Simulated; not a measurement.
**Single-point calculation of CdTe**

System: CdTe (2 atoms in the cell).
Method: DFT, LDA, plane waves, PAW.

The run did not end well. Figures and captions count atoms from 1; the log counts them from 0 in places.

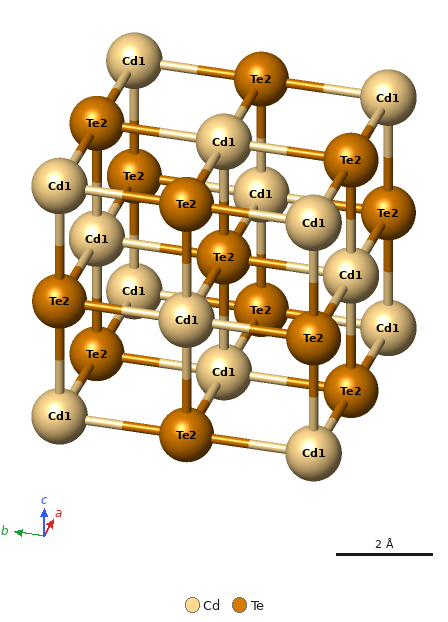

Figure 1. The structure as given in the input (ball-and-stick view of the cell 4 times as large as that of the calculation, set on its symmetry axes, seen at an oblique angle; atoms are numbered from 1 in the order of the input). Near neighbours in the crystal (not all of them lie inside the picture): Cd has 6 Te at 2.79 Å; Te has 6 Cd at 2.79 Å.

Input
```yaml
crystal:
  lattice:
    - [0.0, 2.7866, 2.7866]
    - [2.7866, 0.0, 2.7866]
    - [2.7866, 2.7866, 0.0]
  atoms:
    - { symbol: Cd, position: [0.0, 0.0, 0.0] }
    - { symbol: Te, position: [0.5, 0.5, 0.5] }
  symmetry: { detect: false }
basis:
  ecutwfc: 420
kpoints:
  mp_grid: { grid: [9, 9, 9] }
hamiltonian:
  xc: lda
scf:
  occupations: { method: fermi_dirac, width: 0.15 }
output:
  forces: true
  eigenvalues: true
  stress: true
```

Launched with:
```bash
dft run input.yaml --threads 1 --pin off --max-ram 2560MiB --backend cpu --events-out ev --progress --plain --runs-dir out
```

Log
```
Engine: dft, x86_64-unknown-linux-gnu
Pseudopotentials: kind: paw
Pseudopotential: Cd, paw, valence charge 20, recommended cutoff 420 eV (normal), Cd.paw
Pseudopotential: Te, paw, valence charge 16, recommended cutoff 420 eV (normal), Te.paw
Functional definition: SPW92
  exchange = slater_x
  correlation = pw_c
Crystal: 2 atoms, lattice volume = 43.277 Å³
Basis set: ecut = 420 eV, 869 PW (Γ)
Bands: 22, of which v1, the nominal top of the filled ones, is band 18 counted from 1 (17 counted from 0)
Symmetry: 1 space group operations
k-points: 365 of 729 (time reversal used)
Non-local potential: Cd, projectors of the file, l = 0: 3, l = 1: 2, l = 2: 2, l = 3: 1
Non-local potential: Te, projectors of the file, l = 0: 2, l = 1: 2, l = 2: 2, l = 3: 2
PAW form: soft (Blöchl's): semilocal exchange-correlation on the pseudo side does not see the compensation charge
PAW frozen core: Cd, regenerated for the run's functional, and the local potential with it (the file was generated under x = pbe(κ = 0.804, μ = 0.2195149727645171), c = pbe(β = 0.06672455060314922))
PAW frozen core: Te, regenerated for the run's functional, and the local potential with it (the file was generated under x = pbe(κ = 0.804, μ = 0.2195149727645171), c = pbe(β = 0.06672455060314922))
PAW one-centre angular grid: Cd, 590 points (default); XC on 64 Gauss nodes
PAW one-centre angular grid: Te, 590 points (default); XC on 64 Gauss nodes
Initial density: superposition of atomic densities (neutral atoms: chi_scale 0, normalization atom), corrected by the library's trained network
Initial wavefunctions: pseudopotential atomic-orbital guess
Functional: x = slater, c = lda
SCF iter   1: F=—  HF=-14945.203474 eV  |F-HF|=—  |Δ(HF+E_count)|=         —  Δρ=8.69e-3  dr2=1.82e-2  ethr=1.77e-3  ⟨swp⟩=5.1  Hψ=34127  notcnv=0
preconditioner: auto → Kerker (q_TF=auto, 2.646 Å⁻¹)  [metal: Δε(μ)=0.255 eV  Ē_g=12.693 eV  σ=0.150 eV  W_gap=0.36  n_scr=14 (ndim 8)  ℏωp=23.9 eV  f_vac=0.004  D(μ)=0.61/eV (n_scr^D=0)]
SCF iter   2: F=—  HF=-14945.197541 eV  |F-HF|=—  |Δ(HF+E_count)|=   5.93e-3  Δρ=3.74e-3  dr2=3.46e-3  ethr=5.06e-5  ⟨swp⟩=2.1  Hψ=13871  notcnv=0
SCF iter   3: F=—  HF=-14945.196823 eV  |F-HF|=—  |Δ(HF+E_count)|=   7.19e-4  Δρ=1.18e-3  dr2=4.75e-4  ethr=9.62e-6  ⟨swp⟩=2.1  Hψ=13186  notcnv=0
SCF iter   4: F=—  HF=-14945.196727 eV  |F-HF|=—  |Δ(HF+E_count)|=   9.60e-5  Δρ=1.57e-4  dr2=1.70e-5  ethr=1.32e-6  ⟨swp⟩=2.0  Hψ=8830  notcnv=0
SCF iter   5: F=—  HF=-14945.196730 eV  |F-HF|=—  |Δ(HF+E_count)|=   3.67e-6  Δρ=5.70e-5  dr2=4.72e-7  ethr=4.72e-8  ⟨swp⟩=2.0  Hψ=11258  notcnv=0
```

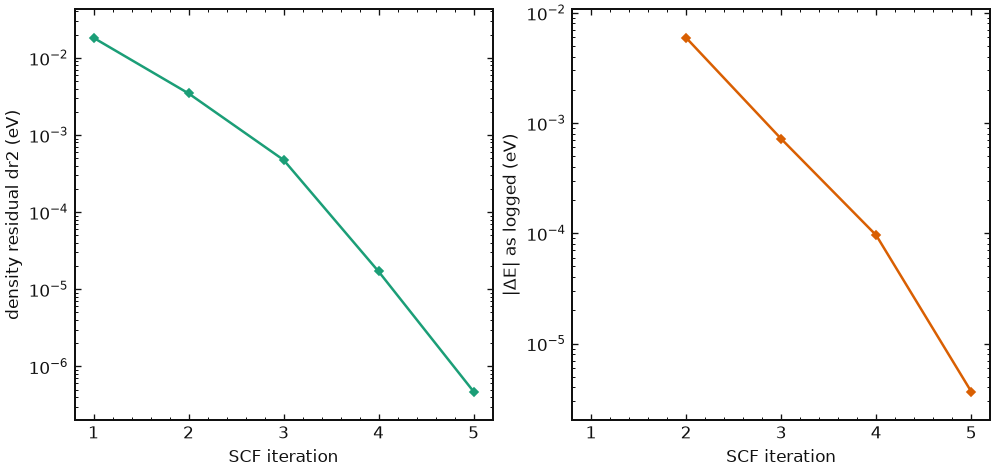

Figure 2. Convergence of the self-consistent field: density residual dr2 and size of the energy change against the SCF iteration. The run ended after 5 iterations.

Outcome

| quantity | value |
| --- | --- |
| outcome | stopped at the time limit |
| space group (tolerance 0.01 Å) | Fm-3m (225) |
| hardware | 1 thread of Intel Xeon @ 2.50GHz (Skylake/Cascade Lake), 189 GiB of memory available, shared host |
| wall time | 45 s |
| peak memory | 0.58 GiB |

What went wrong

Settings chosen away from the usual ones: kpoints.mp_grid.grid set to [9, 9, 9] (from [14, 14, 14]); crystal.symmetry set to {"detect": false}. The run was cut off by its time limit, so the output is incomplete. Results for this metal are sensitive to the k-point mesh.
